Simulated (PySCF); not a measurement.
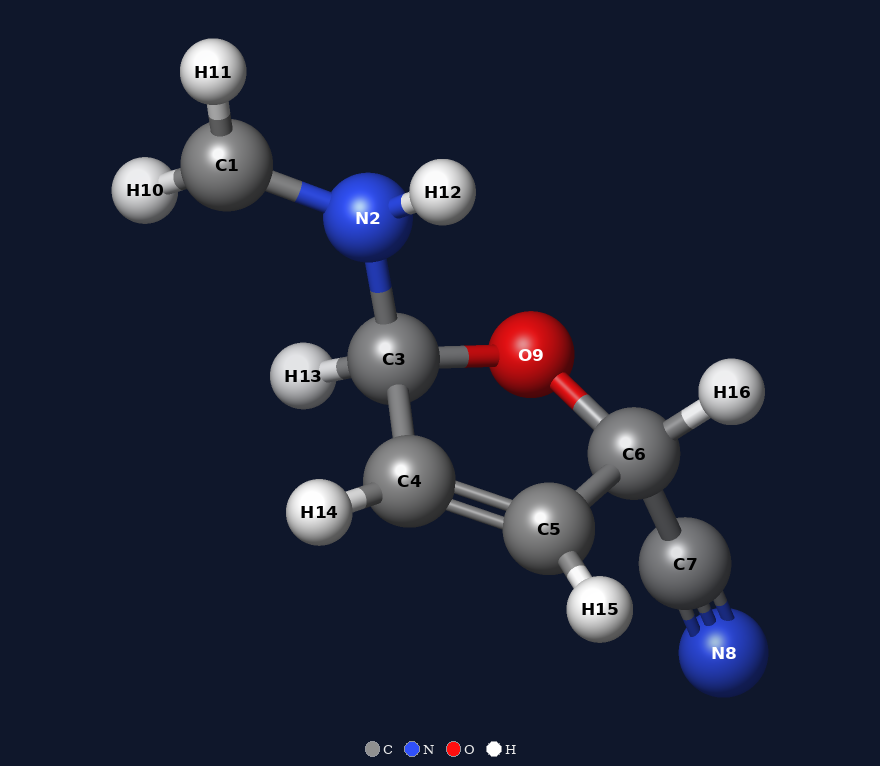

The species is neutral and a spin doublet. The geometry was computed by an optimisation with GFN2-xTB. No frequency run is at hand to confirm it as a minimum. Computed with UKS B3LYP, pcH-1 on C H N O, non-relativistic (PySCF 2.14.0). Fermi-contact and spin-dipolar terms alone, no spin-orbit part.

Question. Which nucleus has the largest dipolar (anisotropic) hyperfine coupling?

Answer. 13C at C1: principal values −67.5, −66.9, 134.4 MHz.

List the isotropic and dipolar parts for the nuclei with the largest dipolar parts, one of each equivalent set.

```json
{"atom": "C1", "isotope": "13C", "a_iso (MHz)": "90.1", "dipolar part (MHz)": "−67.5, −66.9, 134.4"}
{"atom": "H11", "isotope": "1H", "a_iso (MHz)": "−47.4", "dipolar part (MHz)": "−32.8, 0.2, 32.6"}
{"atom": "H10", "isotope": "1H", "a_iso (MHz)": "−38.9", "dipolar part (MHz)": "−32.4, 0.1, 32.3"}
{"atom": "N2", "isotope": "14N", "a_iso (MHz)": "16.4", "dipolar part (MHz)": "−13.2, −12.6, 25.8"}
{"atom": "H12", "isotope": "1H", "a_iso (MHz)": "−7.5", "dipolar part (MHz)": "−14.7, −5.8, 20.5"}
{"atom": "H13", "isotope": "1H", "a_iso (MHz)": "6.2", "dipolar part (MHz)": "−4.0, −3.4, 7.4"}
{"atom": "C5", "isotope": "13C", "a_iso (MHz)": "2.0", "dipolar part (MHz)": "−3.2, −2.5, 5.7"}
{"atom": "C3", "isotope": "13C", "a_iso (MHz)": "−0.5", "dipolar part (MHz)": "−2.6, −2.3, 5.0"}
```

Run time: the PySCF run behind this (16 atoms in its input) needed 79 s (wall time) on one thread of Arm Neoverse V1, with a peak memory of 0.96 GiB. The host was shared with other jobs, which can slow a run.
